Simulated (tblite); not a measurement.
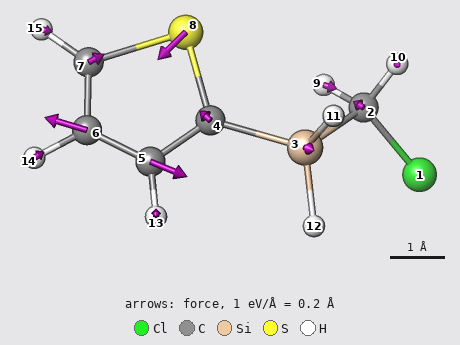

Starting geometry of C$_{5}$H$_{7}$ClSSi with the computed forces as purple arrows. A ball-and-stick model, seen at a tilt.

Theory: GFN2-xTB geometry optimisation, gas phase (tblite). 

Is this structure relaxed? If not, where do the atoms go?

It isn't relaxed: the largest force vector, on C6, is 4.22 eV/Å. The final displacements have little in common with the starting forces (cosine between the two patterns 0.15). The atom that moves furthest after the best rigid fit is Cl1 (1.26 Å). By element the largest moves are Cl 1.26 Å, H 0.95 Å, S 0.18 Å, C 0.16 Å, Si 0.16 Å. Some distances before and after: C7–S8 1.896 → 1.716 Å, C4–S8 1.830 → 1.739 Å, C5–C6 1.339 → 1.410 Å, C2–H9 1.136 → 1.088 Å. Among the angles between lasting bonds that change: Si3–C2–H9 104.4° → 113.0°, C4–S8–C7 86.4° → 91.7°, S8–C7–H15 124.5° → 119.5°. Among other motions, torsion angles change about C2–Si3 by about 55°. Over 112 geometry steps the energy falls by 18.6 kcal/mol. Cost: 1.7 s on 1 thread of Arm Neoverse N1 (shared host).
